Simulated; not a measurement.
# BiH: what a guessed cell relaxes into

Aim: relax a trial structure of BiH and see where it ends.

Program: an electronic-structure code. Level of theory: DFT PBE, scalar-relativistic, plane waves, PAW. These are calculated values, not measurements.

### 1 The starting structure

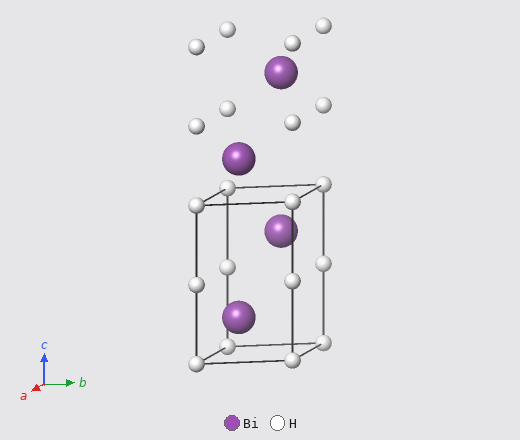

Start, viewed slightly off an axis; bismuth purple, hydrogen white. 1×1×2 cells are drawn. Atoms on the faces are drawn again on the opposite ones.

Structure file:

```xyz
4
Lattice="3.5450 0.0000 0.0000 -1.7725 3.0701 0.0000 0.0000 0.0000 5.8407" Properties=species:S:1:pos:R:3 pbc="T T T"
Bi    0.0000    2.0467    4.3806
Bi    1.7725    1.0234    1.4602
H     0.0000    0.0000    0.0000
H     0.0000    0.0000    2.9204
```

Recipe of the guess: close-packed metal layers stacked AB|A, with sites between them filled layer by layer (P6_3/mmc, No. 194). Lengths come from tabulated atomic sizes and are only a guess.

### 2 Probe: one point on a coarse mesh

The input, input.yaml:

```yaml
crystal:
  lattice:
    - [3.54501988, 0.0, 0.0]
    - [-1.77250994, 3.07007727, 0.0]
    - [0.0, 0.0, 5.84073798]
  atoms:
    - { symbol: Bi, position: [0.33333333, 0.66666667, 0.75] }
    - { symbol: Bi, position: [0.66666667, 0.33333333, 0.25] }
    - { symbol: H, position: [0.0, 0.0, 0.0] }
    - { symbol: H, position: [0.0, 0.0, 0.5] }
basis:
  ecutwfc: 420
kpoints:
  mp_grid: { grid: [6, 6, 4] }
hamiltonian:
  xc: pbe
scf:
  occupations: { method: gaussian, width: 0.1 }
  lower_state_search: "off"
output:
  forces: true
  stress: true
  eigenvalues: true
```

On the command line:

```bash
dft run input.yaml --threads 1 --pin off --max-ram 2048MiB --backend cpu --events-out ev --progress --plain --runs-dir out
```

The program printed, cut to the lines that bear on the results:

```text
[...]
SCF converged after 6 iterations
Free energy (F): -24822.133369 eV
[...]
E sigma→0 (E₀):  -24822.129986 eV
Entropy (-TS):   -0.006766 eV (-1.691 meV/atom)
Fermi energy:    12.392221 eV
[...]
--- Forces (eV/Å), atoms counted from 1 ---
  atom   1  Bi     0.00000000     0.00000000     0.00000000
  atom   2  Bi    -0.00000000     0.00000000     0.00000000
  atom   3  H     -0.00000000    -0.00000000     0.00000000
  atom   4  H     -0.00000000    -0.00000000     0.00000000
[...]
--- Stress (GPa, compression-positive) ---
        3.934695       0.000000       0.000000
        0.000000       3.934695       0.000000
        0.000000       0.000000       4.333309
  P = ⅓ Tr σ = 4.0676 GPa (40.676 kbar)
--- Band table (eV; the first three rows and the last of 21) ---
  k-point 0: bands = ["-11.0572", "-11.0506", "-11.0506", "-11.0479", "-11.0411", "-11.0411", "-11.0044", "-11.0044", "-10.9244", "-10.9244", "-2.0414", "1.1313", "4.7854", "12.2957", "15.2394", "15.2394", "16.1584", "16.4392", "16.4392", "16.4764"]
[...]
```

It took 1.5 s on 1 thread of Arm Neoverse V1, shared host; peak memory 0.3 GiB.

Read-out: pressure 4.1 GPa, largest force 0.00 eV/Å, gap on this mesh none (metal). A cheap, loose relaxation comes first.

(Continued in part 2 of 3.)
